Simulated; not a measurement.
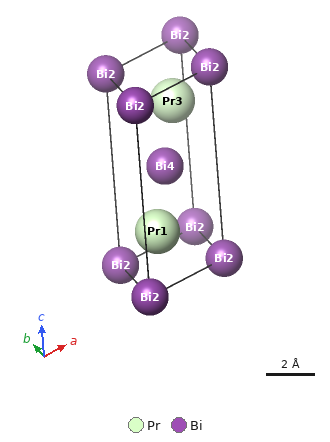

The structure (spheres-only view of the reduced cell, seen slightly off an axis; atoms are numbered from 1 in the order of the input). An atom can appear more than once, as a periodic image.

PrBi: single-point calculation

The run: single-point calculation of PrBi (R-3m, 4 atoms in the cell). Method and program: DFT, PBE, dispersion d3bj, plane waves, PAW.

The structure was built on a prototype by a generator; it need not be a known phase. The run did not end well. Figures and captions count atoms from 1; the log counts them from 0 in places.

## Input file
```yaml
crystal:
  lattice:
    - [0.0, 3.2553425369, 3.2553425369]
    - [3.2553425369, 0.0, 3.2553425369]
    - [6.624804243, 6.624804243, -0.1141191692]
  atoms:
    - { symbol: Pr, position: [0.5, 0.5, 0.25], spin: 2.0 }
    - { symbol: Bi, position: [-1.895733333362e-06, -1.895733333362e-06, 2.8436e-06] }
    - { symbol: Pr, position: [0.5, 0.5, 0.75], spin: -2.0 }
    - { symbol: Bi, position: [1.895733333357e-06, 1.895733333357e-06, 0.4999971564] }
basis:
  ecutwfc: 420
  ecutrho_ratio: 4
kpoints:
  mp_grid: { grid: [10, 10, 5] }
hamiltonian:
  xc: pbe
  dispersion: d3bj
scf:
  occupations: { method: gaussian, width: 0.05 }
output:
  forces: true
  stress: true
magnetization:
  spin_polarized: true
```

Hardware: 4 threads of Arm Neoverse V2, 24 GiB of memory available, shared host.

Launched with:
```bash
dft run input.yaml --threads 4 --pin off --max-ram 7168MiB --backend cpu --events-out ev --progress --plain --runs-dir out
```

## What the program printed
```
Warning: where an SCF of this run starts from atoms to list the orders of its open shells, Pr (site 0, from 0) starts with 2.02 μB on its 4f shell, in the place of the 2.00 μB that the deck gives it: an open f shell starts with all that it can hold by Hund's first rule. To start from spheres of the given moment, type scf.initial_density.shell_occupations: []
Warning: where an SCF of this run starts from atoms to list the orders of its open shells, Pr (site 2, from 0) starts with -2.02 μB on its 4f shell, in the place of the -2.00 μB that the deck gives it: an open f shell starts with all that it can hold by Hund's first rule. To start from spheres of the given moment, type scf.initial_density.shell_occupations: []
band count auto-derived: 45 (N_el = 56.0; filled up to band 28; 36 by the electrons, moments and atoms)
Engine: dft, aarch64-unknown-linux-gnu
Pseudopotentials: kind: paw
Pseudopotential: Pr, paw, valence charge 13, recommended cutoff 420 eV (normal), Pr.paw
Pseudopotential: Bi, paw, valence charge 15, recommended cutoff 420 eV (normal), Bi.paw
Functional definition: PBE
  parameter kappa = 0.804
  parameter beta = 0.06672455060314922
  exchange = pbe_x(kappa = kappa, mu = beta*pi^2/3)
  correlation = pbe_c(beta = beta)
Crystal: 4 atoms, lattice volume = 141.619 Å³
Basis set: ecut = 420 eV, 2797 PW (Γ), exchange–correlation on 64×64×128 points (8 copies of the dense FFT grid, shifted against one another)
Bands: 45, of which v1, the nominal top of the filled ones, is band 28 counted from 1 (27 counted from 0)
Symmetry: 12 space group operations
Space group: R-3m (ITA 166), of the structure as read, at distance tolerance 5.2e-5 Å
Magnetic group: BNS 166.102 (UNI 1332), of the structure as read, at distance tolerance 5.2e-5 Å
k-points: 58 of 500
Non-local potential: Pr, projectors of the file, l = 0: 3, l = 1: 2, l = 2: 2, l = 3: 3
Non-local potential: Bi, projectors of the file, l = 0: 2, l = 1: 2, l = 2: 2, l = 3: 2
PAW form: soft (Blöchl's): semilocal exchange-correlation on the pseudo side does not see the compensation charge
PAW one-centre angular grid: Pr, 590 points (default); XC on 64 Gauss nodes
PAW one-centre angular grid: Bi, 590 points (default); XC on 64 Gauss nodes
Initial density: superposition of atomic densities (chi_scale 0.1, normalization cell, long waves kept (reshape's long-wave potential 0.00 eV rms))
Starting moments: Σ|m| = 4 μB on 2 of 4 sites
Starting magnetic order: antiferromagnet; a translation exchanges its spin sublattices: spin-degenerate at every k-point
Initial wavefunctions: pseudopotential atomic-orbital guess
Functional: x = pbe(κ = 0.804, μ = 0.2195149727645171), c = pbe(β = 0.06672455060314922)
SCF iter   1: F=—  HF=-38678.320188 eV  |F-HF|=—  |Δ(HF+E_count)|=         —  Δρ=3.31e-2 (↑3.31e-2 ↓3.31e-2)  dr2=4.44e0  dr2_m=9.54e-1  M=-0.000 μB ∫|m|=4.508 μB  β_m=0.30  ethr=3.10e-3  ⟨swp⟩=5.5  Hψ=18073  notcnv=0
Mixer restart at iter 1: flushing history
preconditioner: auto → Kerker (q_TF=auto, 2.337 Å⁻¹)  [metal: Δε(μ)=0.014 eV  Ē_g=13.296 eV  σ=0.050 eV  W_gap=0.15  n_scr=28 (ndim 8)  ℏωp=22.5 eV  f_vac=0.000  D(μ)=5.58/eV (n_scr^D=36)]
spin=Collinear: Kerker preconditioning applied to the charge; magnetization (m = ρ↑ − ρ↓) channel mixes plain (no charge-response kernel on spin).
SCF iter   2: F=—  HF=-38671.666002 eV  |F-HF|=—  |Δ(HF+E_count)|=    6.65e0  Δρ=2.30e-2 (↑2.30e-2 ↓2.30e-2)  dr2=2.12e0  dr2_m=4.64e-1  M=0.000 μB ∫|m|=4.514 μB  β_m=0.60  ethr=3.10e-3  ⟨swp⟩=3.2  Hψ=9957  notcnv=0  defer=1348
SCF iter   3: F=—  HF=-38667.016925 eV  |F-HF|=—  |Δ(HF+E_count)|=    4.65e0  Δρ=4.10e-3 (↑4.10e-3 ↓4.10e-3)  dr2=9.43e-2  dr2_m=8.13e-3  M=-0.000 μB ∫|m|=4.629 μB  β_m=0.70  ethr=3.10e-3  ⟨swp⟩=3.2  Hψ=10463  notcnv=0  defer=1252
SCF iter   4: F=—  HF=-38666.787841 eV  |F-HF|=—  |Δ(HF+E_count)|=   2.29e-1  Δρ=1.31e-3 (↑1.31e-3 ↓1.31e-3)  dr2=1.33e-2  dr2_m=4.15e-4  M=-0.000 μB ∫|m|=4.693 μB  β_m=0.85  ethr=1.68e-4  ⟨swp⟩=4.9  Hψ=13079  notcnv=0  defer=570
SCF iter   5: F=—  HF=-38666.773923 eV  |F-HF|=—  |Δ(HF+E_count)|=   1.39e-2  Δρ=4.86e-4 (↑4.85e-4 ↓4.86e-4)  dr2=2.67e-3  dr2_m=2.30e-5  M=-0.000 μB ∫|m|=4.726 μB  β_m=0.92  ethr=2.38e-5  ⟨swp⟩=2.2  Hψ=9885  notcnv=0  defer=570
SCF iter   6: F=—  HF=-38666.776279 eV  |F-HF|=—  |Δ(HF+E_count)|=         —  Δρ=1.20e-2 (↑1.20e-2 ↓1.20e-2)  dr2=5.70e-2  dr2_m=9.43e-2  M=-0.000 μB ∫|m|=4.786 μB  β_m=0.92  ethr=4.76e-6  ⟨swp⟩=2.0  Hψ=9858  notcnv=0  defer=570
Mixer restart at iter 6: flushing history
iteration 6: the lowest order of the open f orbitals that was found in this iteration's bands is taken; the next order that was found lies 41 meV over it there
SCF iter   7: F=—  HF=-38667.449603 eV  |F-HF|=—  |Δ(HF+E_count)|=         —  Δρ=3.31e-3 (↑3.25e-3 ↓3.31e-3)  dr2=2.88e-2  dr2_m=6.17e-3  M=-0.001 μB ∫|m|=4.847 μB  β_m=0.92  ethr=4.76e-6  ⟨swp⟩=4.4  Hψ=12896  notcnv=0  defer=572
Mixer restart at iter 7: flushing history
SCF iter   8: F=—  HF=-38667.450078 eV  |F-HF|=—  |Δ(HF+E_count)|=         —  Δρ=1.59e-3 (↑1.52e-3 ↓1.59e-3)  dr2=6.30e-3  dr2_m=1.66e-3  M=-0.000 μB ∫|m|=4.804 μB  β_m=0.92  ethr=4.76e-6  ⟨swp⟩=3.3  Hψ=11971  notcnv=0  defer=1328
Mixer restart at iter 8: flushing history
SCF iter   9: F=—  HF=-38667.454979 eV  |F-HF|=—  |Δ(HF+E_count)|=   4.90e-3  Δρ=4.31e-4 (↑4.03e-4 ↓4.31e-4)  dr2=5.55e-4  dr2_m=1.03e-4  M=-0.000 μB ∫|m|=4.804 μB  β_m=0.80  ethr=4.76e-6  ⟨swp⟩=3.0  Hψ=9567  notcnv=0  defer=1328
SCF iter  10: F=—  HF=-38667.453332 eV  |F-HF|=—  |Δ(HF+E_count)|=   1.65e-3  Δρ=3.92e-4 (↑3.73e-4 ↓3.92e-4)  dr2=4.88e-4  dr2_m=8.72e-5  M=-0.000 μB ∫|m|=4.793 μB  β_m=0.90  ethr=9.91e-7  ⟨swp⟩=2.0  Hψ=9952  notcnv=0  defer=1338
SCF iter  11: F=—  HF=-38667.454243 eV  |F-HF|=—  |Δ(HF+E_count)|=   9.11e-4  Δρ=1.39e-4 (↑1.39e-4 ↓1.28e-4)  dr2=1.01e-4  dr2_m=8.60e-6  M=-0.000 μB ∫|m|=4.781 μB  β_m=0.95  ethr=8.72e-7  ⟨swp⟩=2.0  Hψ=9121  notcnv=0  defer=1338
SCF iter  12: F=—  HF=-38667.454275 eV  |F-HF|=—  |Δ(HF+E_count)|=   3.28e-5  Δρ=4.05e-5 (↑2.37e-5 ↓4.05e-5)  dr2=6.01e-6  dr2_m=5.34e-7  M=0.000 μB ∫|m|=4.779 μB  β_m=0.96  ethr=1.80e-7  ⟨swp⟩=2.0  Hψ=8545  notcnv=0  defer=1338
SCF iter  13: F=—  HF=-38667.869285 eV  |F-HF|=—  |Δ(HF+E_count)|=         —  Δρ=1.56e-2 (↑1.56e-2 ↓6.31e-4)  dr2=5.62e-2  dr2_m=8.05e-2  M=-0.059 μB ∫|m|=4.736 μB  β_m=1.00  ethr=1.07e-8  ⟨swp⟩=2.0  Hψ=8485  notcnv=0  defer=1338
Mixer restart at iter 13: flushing history
SCF iter  14: F=—  HF=-38667.443919 eV  |F-HF|=—  |Δ(HF+E_count)|=   4.25e-1  Δρ=1.26e-3 (↑1.26e-3 ↓4.54e-4)  dr2=8.37e-4  dr2_m=6.73e-4  M=-0.061 μB ∫|m|=4.721 μB  β_m=0.96  ethr=8.93e-5  ⟨swp⟩=2.5  Hψ=9214  notcnv=0  defer=1340
SCF iter  15: F=—  HF=-38667.444793 eV  |F-HF|=—  |Δ(HF+E_count)|=   8.73e-4  Δρ=6.71e-4 (↑6.71e-4 ↓1.71e-4)  dr2=1.02e-3  dr2_m=1.70e-4  M=-0.068 μB ∫|m|=4.708 μB  β_m=0.93  ethr=1.49e-6  ⟨swp⟩=2.1  Hψ=9601  notcnv=0  defer=1226
SCF iter  16: F=—  HF=-38667.445014 eV  |F-HF|=—  |Δ(HF+E_count)|=   2.21e-4  Δρ=1.64e-4 (↑1.64e-4 ↓8.32e-5)  dr2=8.07e-5  dr2_m=1.21e-5  M=-0.067 μB ∫|m|=4.706 μB  β_m=0.96  ethr=1.49e-6  ⟨swp⟩=2.0  Hψ=8906  notcnv=0  defer=1220
SCF iter  17: F=—  HF=-38667.445045 eV  |F-HF|=—  |Δ(HF+E_count)|=         —  Δρ=8.39e-5 (↑8.39e-5 ↓2.65e-5)  dr2=3.06e-5  dr2_m=2.00e-6  M=-0.069 μB ∫|m|=4.702 μB  ethr=1.44e-7  ⟨swp⟩=2.0  Hψ=8426  notcnv=0  defer=1220
Mixer restart at iter 17: flushing history
SCF iter  18: F=—  HF=-38667.461674 eV  |F-HF|=—  |Δ(HF+E_count)|=         —  Δρ=1.49e-5 (↑1.49e-5 ↓9.31e-6)  dr2=6.69e-7  dr2_m=9.69e-8  M=-0.000 μB ∫|m|=4.779 μB  β_m=0.96  ethr=1.07e-8  ⟨swp⟩=3.3  Hψ=9443  notcnv=0  defer=1199
SCF iter  19: F=—  HF=-38667.461674 eV  |F-HF|=—  |Δ(HF+E_count)|=   4.18e-7  Δρ=9.79e-6 (↑4.81e-6 ↓9.79e-6)  dr2=2.83e-7  dr2_m=3.44e-8  M=-0.000 μB ∫|m|=4.778 μB  β_m=0.87  ethr=1.19e-9  ⟨swp⟩=2.0  Hψ=9372  notcnv=0  defer=1199
SCF iter  20: F=—  HF=-38667.461674 eV  |F-HF|=—  |Δ(HF+E_count)|=   2.76e-8  Δρ=4.54e-6 (↑4.54e-6 ↓4.02e-6)  dr2=1.15e-7  dr2_m=7.87e-9  M=-0.000 μB ∫|m|=4.778 μB  β_m=0.94  ethr=5.05e-10  ⟨swp⟩=2.0  Hψ=8464  notcnv=0  defer=1199
SCF iter  21: F=—  HF=-38667.461674 eV  |F-HF|=—  |Δ(HF+E_count)|=   7.18e-8  Δρ=2.13e-6 (↑2.13e-6 ↓1.90e-6)  dr2=1.13e-8  dr2_m=2.48e-9  M=-0.000 μB ∫|m|=4.778 μB  β_m=0.87  ethr=2.05e-10  ⟨swp⟩=2.1  Hψ=8512  notcnv=0  defer=1199
SCF iter  22: F=-38667.461674 eV  HF=-38667.461674 eV  |F-HF|=7.15e-8  |Δ(HF+E_count)|=   7.08e-9  Δρ=6.39e-6 (↑6.39e-6 ↓1.11e-6)  dr2=7.44e-8  dr2_m=1.33e-8  M=0.000 μB ∫|m|=4.778 μB  ethr=2.02e-11  ⟨swp⟩=9.6  Hψ=28806  notcnv=0
SCF 1 converged in 22 iterations: F = -38667.461674 eV  dr2 = 7.44e-8
  greatest PAW one-centre occupation: 0.991 electrons in one spin orbital (limit 2), on the Pr atom at site 2 (counted from 0), in its partial waves of l = 0
Symmetry: 6 space group operations
k-points: 86 of 500
Initial density: read from a saved state, or passed on in memory by an earlier SCF of this step, an earlier step, the calling program or the single point that the run made first
Starting moments: Σ|m| = 4 μB on 2 of 4 sites; this step starts from the density that it was given
Initial wavefunctions: those read from a saved state, or passed on in memory by an earlier step or the calling program
the translation (0, 0, 0.5) carries every atom to within crystal.symmetry.tolerance of an atom of its element with the starting moment reversed, but both spin channels are solved: the run starts from a saved state that isn't shown to keep it, or this solve from the single point that its walk made first
iter 1 solved again at ethr=1.33e-10 eV; its pass at ethr=1.79e-6 eV (dr2=7.44e-8 eV) is discarded
SCF iter   1: F=—  HF=-38667.461674 eV  |F-HF|=—  |Δ(HF+E_count)|=         —  Δρ=6.39e-6 (↑6.39e-6 ↓1.11e-6)  dr2=7.44e-8  dr2_m=1.33e-8  M=0.000 μB ∫|m|=4.778 μB  ethr=1.33e-10  ⟨swp⟩=1.0  Hψ=33786  notcnv=0
preconditioner: auto → Kerker (q_TF=auto, 2.337 Å⁻¹)  [metal: Δε(μ)=0.006 eV  Ē_g=15.144 eV  σ=0.050 eV  W_gap=0.07  n_scr=28 (ndim 8)  ℏωp=22.5 eV  f_vac=0.000  D(μ)=17.35/eV (n_scr^D=250)]
spin=Collinear: Kerker preconditioning applied to the charge; magnetization (m = ρ↑ − ρ↓) channel mixes plain (no charge-response kernel on spin).
SCF iter   2: F=—  HF=-38667.461250 eV  |F-HF|=—  |Δ(HF+E_count)|=   4.25e-4  Δρ=3.60e-3 (↑3.25e-3 ↓3.60e-3)  dr2=5.79e-2  dr2_m=7.51e-3  M=-0.106 μB ∫|m|=4.782 μB  ethr=1.79e-6  ⟨swp⟩=1.0  Hψ=27441  notcnv=0
SCF converged after 22 iterations
Magnetization: 0.0001 μB (28.0000 up, 28.0000 down)
Absolute magnetization: 4.7804 μB (∫|ρ↑−ρ↓|, with the PAW one-centre terms)
Spin contamination: 2.0687 ħ² per cell (⟨S²⟩ above its minimum at these occupations)
Per-site moments (μB) at R_I (Å): [(2.218086016487726, 1.3546942597281728), (-8.116168825549985e-7, 1.3546942597281728), (-2.2180225538202247, 1.3547048908084867), (-8.116168825945008e-7, 1.3546942597281728)]
Free energy (F): -38667.461674 eV
Harris-Foulkes:  -38667.461674 eV  (|F-HF|=7.15e-8)
Internal energy: -38667.439988 eV  (E = F + TS)
E sigma→0 (E₀):  -38667.450831 eV
Entropy (-TS):   -0.021687 eV (-5.422 meV/atom)
Fermi energy:    10.267004 eV
--- Per-component energies (eV) ---
  E_band       = -270.006889
  E_kinetic    = 1285.233780
  E_local      = -4437.651736  (includes V_loc(G=0)·N_el)
  E_nonlocal   = 1252.920826
  E_hartree    = 1492.312417
  E_xc         = -744.087399
  E_vxc        = -772.442709  (∫ρ·V_xc dr)
  E_paw        = -32621.512951  (= ΣΔE_a)
  E_vpaw       = -582.686818  (= ΣTr[D̂ρ^β])
  E_aug_tail   = -0.000878  (compensation charges beyond the density's cutoff)
  E_ewald      = -4892.984000
  E_disp       = -1.670045  (pairwise vdW)
  E_smearing   = -0.021687  (= −TS)
  E_closure    = 0.000000  (closes the sum)
  Σ components = -38667.461674   (vs F -38667.461674, Δ=0.00e0)
--- Forces (eV/Å), atoms counted from 1 ---
  atom   1  Pr     0.00000000    -0.00000000    -0.00000000
  atom   2  Bi    -0.00008394    -0.00008394     0.00008394
  atom   3  Pr     0.00000000    -0.00000000     0.00000000
  atom   4  Bi     0.00008394     0.00008394    -0.00008394
  max |Σ_I F_I| component: 0.00e0 eV/Å
--- Stress (GPa, compression-positive) ---
       -1.940340      -0.001049       0.001049
       -0.001049      -1.940340       0.001049
        0.001049       0.001049      -1.940340
  P = ⅓ Tr σ = -1.9403 GPa (-19.403 kbar)
--- Band table (eV; the first three rows and the last of 116) ---
  k-point 0 ↑: bands = ["-25.7051", "-24.6953", "-11.4726", "-11.4726", "-11.4504", "-11.4504", "-11.4059", "-11.4059", "-11.3999", "-11.3999", "-11.3987", "-11.3982", "-7.8229", "-7.6414", "-7.6414", "-7.0319", "-6.8516", "-6.8516", "-0.2189", "0.7186", "6.9480", "8.8816", "8.8816", "9.9147", "9.9147", "10.0018", "10.2152", "10.8902", "10.8902", "11.0590", "11.1721", "11.2771", "11.2771", "11.5763", "11.7663", "11.7663", "11.8363", "11.8363", "11.9181", "12.3084", "12.4428", "12.4428", "12.4933", "12.7356", "12.7356"]
  k-point 1 ↑: bands = ["-25.7051", "-24.6953", "-11.4705", "-11.4705", "-11.4524", "-11.4524", "-11.4054", "-11.4054", "-11.4004", "-11.4004", "-11.3986", "-11.3982", "-7.8186", "-7.6412", "-7.6412", "-7.0385", "-6.8518", "-6.8518", "-0.1386", "0.6167", "7.1781", "8.9813", "8.9813", "9.6981", "9.8591", "9.8591", "10.0791", "10.7858", "10.7858", "10.9187", "11.0546", "11.0546", "11.0590", "11.5823", "11.7200", "11.7200", "11.9181", "11.9978", "11.9978", "12.2075", "12.2878", "12.2878", "12.4741", "13.2213", "13.2279"]
  k-point 2 ↑: bands = ["-25.7051", "-24.6953", "-11.4651", "-11.4651", "-11.4578", "-11.4578", "-11.4039", "-11.4039", "-11.4020", "-11.4020", "-11.3985", "-11.3982", "-7.8116", "-7.6410", "-7.6410", "-7.0493", "-6.8521", "-6.8521", "0.0789", "0.3655", "7.8151", "8.7401", "9.2598", "9.2598", "9.6276", "9.6276", "10.0547", "10.5093", "10.5093", "10.8060", "10.9758", "10.9758", "11.0590", "11.5525", "11.7031", "11.7031", "11.9181", "12.1813", "12.1835", "12.1835", "12.3420", "12.3420", "12.5220", "12.8373", "12.8373"]
  k-point 57 ↓: bands = ["-25.6987", "-24.6882", "-11.4698", "-11.4637", "-11.4523", "-11.4455", "-11.4030", "-11.4024", "-11.4021", "-11.4007", "-11.3917", "-11.3902", "-7.7769", "-7.7432", "-7.7309", "-7.0024", "-6.9657", "-6.9492", "0.5081", "0.5843", "7.6680", "8.2134", "8.7056", "8.8075", "8.9029", "8.9142", "10.1625", "10.2007", "10.2083", "10.7070", "10.9223", "10.9853", "10.9977", "11.7090", "11.7157", "11.8005", "11.8099", "12.0744", "12.0816", "12.5942", "12.9345", "13.0331", "13.0501", "13.3250", "13.8739"]
Error: SIGTERM received: cancelled ahead of the end of the searches for a lower state and the checks behind the self-consistent cycle: the result that stood is reported, with what was made of it, and may lie above the state on which the run would have ended. A resume of [file] goes on from the state saved last, or from a result that was left at `state.next`, and makes the searches and checks that nothing else bars: give the resume the same folder of runs
Name the folder of runs with --runs-dir
```

## What the run reported

```csv
quantity,value
outcome,stopped at the time limit
space group (tolerance 0.01 Å),R-3m (166)
electrons treated,56
free energy,−38667.4617 eV
Fermi energy,10.267 eV
net moment of the cell,0.00 μB
integrated absolute moment,4.78 μB
pressure,−1.94 GPa
largest force (length of the vector),under 0.001 eV/Å
wall time,76 s (CPU time 5 min)
peak memory,2.2 GiB
```

## What went wrong

Settings chosen away from the usual ones: hamiltonian.dispersion = "d3bj". The run was cut off by its time limit, so the output is incomplete. Warnings of the run: the search outside the symmetry group is no proof of a minimum; the state was not tested for a lower one.
